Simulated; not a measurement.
# CHBClN: rigid scan of one bond length, by script

How does the energy of CHBClN change as one bond is stretched? Aim: a rigid scan of one bond length, for CHBClN, run from a script.

Program: an electronic-structure code, driven from Python. Level of theory: r2SCAN0/6-31G*. These are calculated values, not measurements.

## Step 1: The system

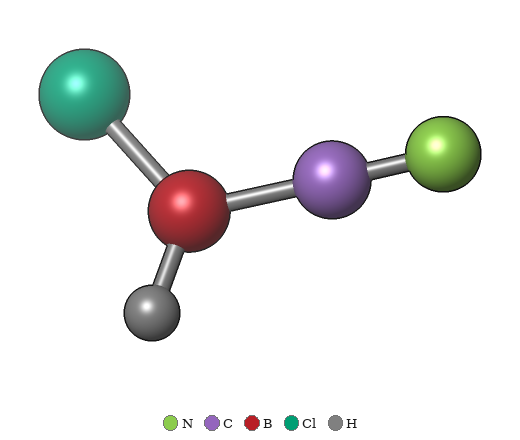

The structure that the script starts from, seen from a chosen angle (nitrogen green, carbon purple, boron red, chlorine teal, hydrogen grey).

The script holds or builds the structure itself.

## Step 2: The script

scan_chbcln.py reads:

```python
from dataclasses import dataclass

import dft as az
import numpy as np


@dataclass
class RunConfig:
    basis: str = '6-31G*'
    functional: str = 'r2scan0'


settings = RunConfig()

system = (
    az.Crystal.molecule()
    .atom('N', [1.1011, -1.4565, 1.2445])
    .atom('C', [0.5175, -0.6143, 0.5867])
    .atom('B', [-0.2161, 0.4505, -0.2816])
    .atom('Cl', [-1.6256, 0.0181, -1.2207])
    .atom('H', [0.2731, 1.5286, -0.3703])
)

symbols = [site.symbol for site in system.cartesian_sites]
start = np.array([site.position_ang for site in system.cartesian_sites])
axis = (start[4] - start[2]) / np.linalg.norm(start[4] - start[2])
moving = [4]
lengths, energies = [1.045, 1.092, 1.14, 1.187, 1.235, 1.282, 1.33, 1.401], []
for length in lengths:
    xyz = start.copy()
    xyz[moving] += (length - np.linalg.norm(start[4] - start[2])) * axis
    point = az.Crystal.molecule()
    for symbol, place in zip(symbols, xyz):
        point = point.atom(symbol, place.tolist())
    setup = (
        point.calculation()
        .basis(gaussian=settings.basis)
        .functional(settings.functional)
    )
    data = setup.run().report
    energies.append(data['free_energy_ev'])
    print(f'r = {length:6.3f} A  E = {energies[-1]:.5f} eV  <S^2> = {abs(data["mean_field"]["state"]["spin_squared"]):.3f}')

fit = np.polynomial.Polynomial.fit(lengths, np.array(energies) - min(energies), 4).convert()
roots = [r.real for r in fit.deriv().roots() if abs(r.imag) < 1e-9 and fit.deriv(2)(r.real) > 0]
r_e = min(roots, key=lambda r: abs(r - lengths[int(np.argmin(energies))]))
print(f'minimum of the fit at {r_e:.4f} A, force constant {fit.deriv(2)(r_e):.2f} eV/A^2')
```

## Step 3: The run

Command:

```sh
python scan_chbcln.py
```

What it wrote:

```text
r =  1.045 A  E = -15738.10710 eV  <S^2> = 0.000
r =  1.092 A  E = -15738.29977 eV  <S^2> = 0.000
r =  1.140 A  E = -15738.40237 eV  <S^2> = 0.000
r =  1.187 A  E = -15738.42970 eV  <S^2> = 0.000
r =  1.235 A  E = -15738.39872 eV  <S^2> = 0.000
r =  1.282 A  E = -15738.32305 eV  <S^2> = 0.000
r =  1.330 A  E = -15738.20975 eV  <S^2> = 0.000
r =  1.401 A  E = -15737.99278 eV  <S^2> = 0.000
minimum of the fit at 1.1840 A, force constant 26.30 eV/A^2
```

Run time: 19 s. Hardware: 1 thread of Arm Neoverse V2, shared host; peak memory 0.19 GiB.

## Step 4: The runs side by side

From the records of these 8 runs:

```tsv
run	distance (Å)	energy from run 4 (eV)	SCF cycles	CPU time (s)
1	1.04	0.3226	17	2.2
2	1.09	0.1299	17	2.2
3	1.14	0.0273	17	2.2
4	1.19	0.0000	18	2.3
5	1.24	0.0310	18	2.3
6	1.28	0.1067	18	2.4
7	1.33	0.2200	18	2.4
8	1.40	0.4369	18	2.3
```

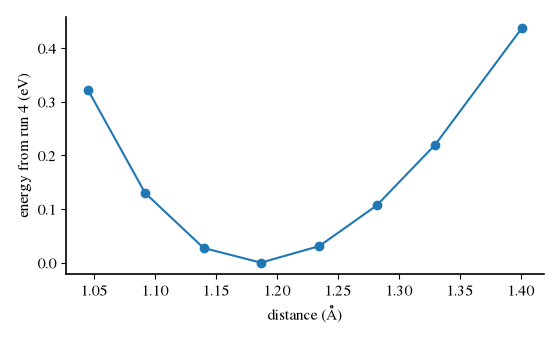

Energy against distance; lines join the points.

## Step 5: Summary of results

```
                        quantity     value
bond length at the fit's minimum  1.1840 Å
                   runs compared         8
                 range of energy  0.437 eV
      lowest point, distance (Å)      1.19
```

The lowest point, at 1.19, lies inside the range. The ends stand 0.323 and 0.437 eV above it. The distance scanned is the script's pair 2, 4. What to keep in mind:
- The rest of the molecule is held rigid at a force-field or estimated start geometry, and the basis set is modest; single-reference methods fail as a bond breaks.
- The orbitals are restricted, so S² is zero by construction.
